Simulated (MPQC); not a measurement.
# SiH2F− (SMILES F[SiH2-]) at 6 levels

Aim: a comparison of 6 runs (HF/def2-SVP, SVWN5/6-31G, PBE0/6-31G**, PBE0/def2-SVP, PBE/pcseg-2, MP2/3-21G) of SiH2F−. 

The calculation is run with MPQC 2.3.1.

1 further run of the same task is left out (it didn't finish).

**1. The structure to begin with**

SiH2F− has 4 atoms, charge -1, and is taken as a singlet. As SMILES, `F[SiH2-]`. Geometry: relaxed at GFN2-xTB.

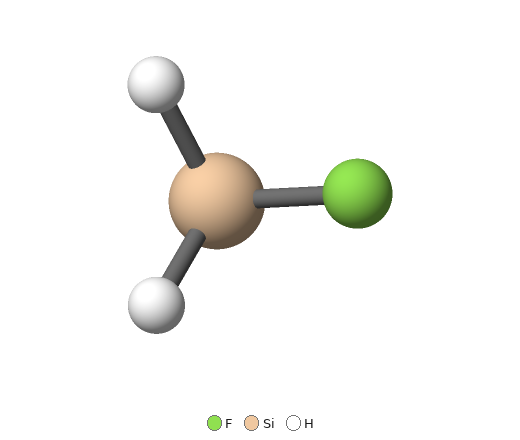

Viewed from a chosen angle; fluorine green, silicon light orange, hydrogen white.

**2. Energy and gradient at HF/def2-SVP (run 1)**

input.in reads:

```
molecule<Molecule>: (
    symmetry = c1
    unit = bohr
    { atoms geometry } = {
        F  [ 2.31345941 1.30551729 -0.72540917 ]
        Si [ -0.21544768 -0.73999785 -0.83161178 ]
        H  [ -2.24000576 1.24406340 -0.27075996 ]
        H  [ 0.14199402 -1.80958284 1.82776200 ]
    }
)
basis<GaussianBasisSet>: (
    name = "def2-SVP"
    molecule = $:molecule
    basisdir = "."
    puream = yes
)
mpqc: (
    checkpoint = no
    savestate = no
    restart = no
    do_energy = yes
    do_gradient = yes
    optimize = no
    mole<CLHF>: (
        molecule = $:molecule
        basis = $:basis
        total_charge = -1
        memory = 1000000000
        print_evals = yes
        print_npa = yes
        maxiter = 120
        value_accuracy = 1e-08
        guess_wavefunction<CLHF>: (
            molecule = $:molecule
            total_charge = -1
            memory = 1000000000
            value_accuracy = 1e-3
            basis<GaussianBasisSet>: (
                name = "STO-2G"
                molecule = $:molecule
            )
        )
    )
)
```

The basis set def2-SVP is read from a file made from the Basis Set Exchange's data (not shown).

Started as:

```sh
mpqc input.in > input.out
```

Output:

```text
MPQC: Massively Parallel Quantum Chemistry
[...]
      CLSCF::init: total charge = -1
[...]
      nbasis = 16
[...]
      iter     1 energy = -373.0790157184 delta = 5.97069e-01
[...]
  LUMO is    14   A =   0.363169
  total scf energy = -389.3702842854
[...]
Value of the MolecularEnergy: -389.3702842854
  Gradient of the MolecularEnergy:
      1    0.0044581066
      2    0.0049923226
      3    0.0022049707
      4   -0.0151890663
      5   -0.0033619769
      6    0.0125817173
      7    0.0055939203
      8   -0.0011254998
      9   -0.0071290293
     10    0.0051370394
     11   -0.0005048459
     12   -0.0076576587
[...]
      symmetry = c1
[...]
```

It took 0.95 s on 1 thread of Arm Neoverse V1, shared host.

**3. Energy and forces at SVWN5/6-31G (run 2)**

job.in reads:

```
molecule<Molecule>: (
  symmetry = c1
  unit = angstrom
  { atoms geometry } = {
    F  [ 1.224230       0.690850      -0.383870 ]
    Si [ -0.114010      -0.391590      -0.440070 ]
    H  [ -1.185360       0.658330      -0.143280 ]
    H  [ 0.075140      -0.957590       0.967210 ]
  }
)
basis<GaussianBasisSet>: (
  name = "6-31G"
  molecule = $:molecule
  basisdir = "."
  puream = yes
)
mpqc: (
  checkpoint = no
  savestate = no
  restart = no
  do_energy = yes
  do_gradient = yes
  optimize = no
  mole<CLKS>: (
    molecule = $:molecule
    basis = $:basis
    total_charge = -1
    memory = 1000000000
    print_evals = yes
    print_npa = yes
    maxiter = 120
    value_accuracy = 1e-08
    functional<StdDenFunctional>: ( name = "SVWN5" )
    integrator<RadialAngularIntegrator>: ( grid = xfine )
    guess_wavefunction<CLHF>: (
      molecule = $:molecule
      total_charge = -1
      memory = 1000000000
      value_accuracy = 1e-3
      basis<GaussianBasisSet>: (
        name = "STO-3G"
        molecule = $:molecule
      )
    )
  )
)
```

The basis set 6-31G is read from a file made from the Basis Set Exchange's data (not shown).

Started as:

```sh
mpqc job.in > job.out
```

Output:

```text
MPQC: Massively Parallel Quantum Chemistry
[...]
      CLSCF::init: total charge = -1
[...]
      nbasis = 16
[...]
      iter     1 energy = -383.9005205934 delta = 6.02876e-01
[...]
  Integrated electron density error = -0.000716957217
  iter     1 energy = -388.2141598079 delta = 3.29832e-01
  Integrated electron density error = -0.000974175965
  iter     2 energy = -387.8669297904 delta = 1.80717e-01
[...]
  Integrated electron density error = -0.000002393638
  iter    13 energy = -388.6748649079 delta = 1.14990e-06
  Integrated electron density error = -0.000002393630
  iter    14 energy = -388.6748649080 delta = 3.14267e-07
  Integrated electron density error = -0.000002393629
  iter    15 energy = -388.6748649080 delta = 2.73606e-08
[...]
  LUMO is    14   A =   0.194218
  total scf energy = -388.6748649080
[...]
  Integrated electron density error = -0.000002394931
  Total Gradient:
[...]
Value of the MolecularEnergy: -388.6748649080
  Gradient of the MolecularEnergy:
      1   -0.0229139551
      2   -0.0162371817
      3    0.0023941268
      4    0.0016930090
      5    0.0208325942
      6    0.0286123774
      7    0.0162414916
      8   -0.0095341933
      9   -0.0104763725
     10    0.0049794545
     11    0.0049387807
     12   -0.0205301317
[...]
        symmetry = c1
[...]
```

Wall time 3.3 s (1 thread of Arm Neoverse V1, shared host).

**4. Energy and forces at PBE0/6-31G(d,p) (spherical functions) (run 3)**

input.in reads:

```
% FH2Si
molecule<Molecule>: (
  symmetry = c1
  unit = angstrom
  { atoms geometry } = {
    F  [ 1.224230       0.690850      -0.383870 ]
    Si [ -0.114010      -0.391590      -0.440070 ]
    H  [ -1.185360       0.658330      -0.143280 ]
    H  [ 0.075140      -0.957590       0.967210 ]
  }
)
basis<GaussianBasisSet>: (
  name = "6-31G**"
  molecule = $:molecule
  basisdir = "."
  puream = yes
)
mpqc: (
  checkpoint = no
  savestate = no
  restart = no
  do_energy = yes
  do_gradient = yes
  optimize = no
  mole<CLKS>: (
    molecule = $:molecule
    basis = $:basis
    total_charge = -1
    memory = 1000000000
    print_evals = yes
    print_npa = yes
    maxiter = 120
    value_accuracy = 1e-08
    functional<SumDenFunctional>: (
      a0 = 0.25
      coefs = [ 0.75 1 ]
      funcs: [ <PBEXFunctional>: () <PBECFunctional>: () ]
    )
    integrator<RadialAngularIntegrator>: ( grid = xfine )
    guess_wavefunction<CLHF>: (
      molecule = $:molecule
      total_charge = -1
      memory = 1000000000
      value_accuracy = 1e-3
      basis<GaussianBasisSet>: (
        name = "STO-3G"
        molecule = $:molecule
      )
    )
  )
)
```

The basis set 6-31G** is read from a file made from the Basis Set Exchange's data (not shown).

Started as:

```sh
mpqc -o input.out input.in
```

Output:

```text
MPQC: Massively Parallel Quantum Chemistry
[...]
      CLSCF::init: total charge = -1
[...]
      nbasis = 16
[...]
      iter     1 energy = -383.9005205934 delta = 6.02876e-01
[...]
  Integrated electron density error = -0.000731453499
  iter     1 energy = -389.8318111747 delta = 2.05883e-01
  Integrated electron density error = 0.000363416915
  iter     2 energy = -390.0307984567 delta = 8.03025e-02
[...]
  Integrated electron density error = -0.000002394488
  iter    10 energy = -390.3158213280 delta = 7.04215e-07
  Integrated electron density error = -0.000002394480
  iter    11 energy = -390.3158213280 delta = 1.48264e-07
  Integrated electron density error = -0.000002394480
  iter    12 energy = -390.3158213280 delta = 1.23206e-08
[...]
  LUMO is    14   A =   0.229871
  total scf energy = -390.3158213280
[...]
  Integrated electron density error = -0.000002395740
  Total Gradient:
[...]
Value of the MolecularEnergy: -390.3158213280
  Gradient of the MolecularEnergy:
      1    0.0052068128
      2    0.0062443949
      3    0.0031969414
      4   -0.0194128744
      5   -0.0046735959
      6    0.0154424322
      7    0.0082745188
      8   -0.0023038285
      9   -0.0082253284
     10    0.0059315428
     11    0.0007330295
     12   -0.0104140453
[...]
        symmetry = c1
[...]
```

Run time: 11 s. Hardware: 1 thread of Arm Neoverse V1, shared host.

Runs 4 to 5 aren't shown in full; the table further down has their settings and results.

**5. Energy and gradient at MP2/3-21G (run 6)**

input.in reads:

```
% FH2Si
molecule<Molecule>: (
    symmetry = c1
    unit = angstrom
    { atoms geometry } = {
        F  [ 1.224230       0.690850      -0.383870 ]
        Si [ -0.114010      -0.391590      -0.440070 ]
        H  [ -1.185360       0.658330      -0.143280 ]
        H  [ 0.075140      -0.957590       0.967210 ]
    }
)
basis<GaussianBasisSet>: (
    name = "3-21G"
    molecule = $:molecule
    basisdir = "."
    puream = yes
)
mpqc: (
    checkpoint = no
    savestate = no
    restart = no
    do_energy = yes
    do_gradient = yes
    optimize = no
    mole<MBPT2>: (
        molecule = $:molecule
        basis = $:basis
        memory = 1000000000
        method = mp
        nfzc = 6
        reference<CLHF>: (
            molecule = $:molecule
            basis = $:basis
            total_charge = -1
            memory = 1000000000
            print_evals = yes
            maxiter = 120
            value_accuracy = 1e-08
            guess_wavefunction<CLHF>: (
                molecule = $:molecule
                total_charge = -1
                memory = 1000000000
                value_accuracy = 1e-3
                basis<GaussianBasisSet>: (
                    name = "STO-3G"
                    molecule = $:molecule
                )
            )
        )
    )
)
```

The basis set 3-21G is read from a file made from the Basis Set Exchange's data (not shown).

Started as:

```sh
mpqc input.in > input.out
```

Output:

```text
MPQC: Massively Parallel Quantum Chemistry
[...]
      CLSCF::init: total charge = -1
[...]
      nbasis = 16
[...]
      iter     1 energy = -383.9005205934 delta = 6.02876e-01
[...]
  LUMO is    14   A =   0.371434
  total scf energy = -387.4668491443
[...]
  MP2 correlation energy [au]:         -0.166593683742
  MP2 energy [au]:                   -387.633442828091
[...]
Value of the MolecularEnergy: -387.6334428281
  Gradient of the MolecularEnergy:
      1   -0.0070520047
      2   -0.0011189417
      3    0.0063766803
      4   -0.0154046242
      5   -0.0005311926
      6    0.0169431865
      7    0.0147022515
      8   -0.0036486487
      9   -0.0085340371
     10    0.0077543774
     11    0.0052987830
     12   -0.0147858297
[...]
        symmetry = c1
[...]
```

Wall time 0.54 s (1 thread of Arm Neoverse V1, shared host).

**6. The series**

```csv
run,level,starting guess,integration grid,energy (Eh),HOMO energy (eV),LUMO energy (eV),HOMO–LUMO gap (eV),wall time
1,HF/def2-SVP,STO-2G,–,-389.370284,-1.53,9.88,11.41,0.95 s
2,SVWN5/6-31G,STO-3G,xfine,-388.674865,1.96,5.28,3.33,3.3 s
3,PBE0/6-31G** (spherical functions),STO-3G,xfine,-390.315821,0.95,6.26,5.30,11 s
4,PBE0/def2-SVP,STO-3G,xfine,-390.169160,0.91,6.59,5.68,11 s
5,PBE/pcseg-2,STO-3G,xfine,-390.391691,1.42,4.49,3.07,63 s
6,MP2/3-21G,STO-3G,–,-387.633443,-1.44,10.11,11.55,0.54 s
```

**7. Summary of results**

| quantity | value |
| --- | --- |
| run 6: total energy | -387.63344 Eh |
| run 6: HOMO energy (Hartree–Fock orbitals) | -1.44 eV |
| run 6: LUMO energy (Hartree–Fock orbitals) | 10.11 eV |
| run 6: HOMO–LUMO gap (to an unbound level, set by the basis) | 11.55 eV |
| run 6: correlation energy (6 core orbitals frozen) | -166.6 mEh |
| run 6: largest force on an atom | 1.178 eV/Å |

In words: Over runs 1, 2, 3, 4, 5 the HOMO–LUMO gap runs from 3.07 eV (PBE/pcseg-2) to 11.41 eV (HF/def2-SVP). The two ends differ in method and basis. The empty levels of an anion lie above zero and hang on the basis. Totals of different functionals can't be ranked against each other. In runs 2, 3, 4, 5 the HOMO lies above zero, so the outermost electron may be held by the basis alone. All runs together took 90 s, the longest 63 s.
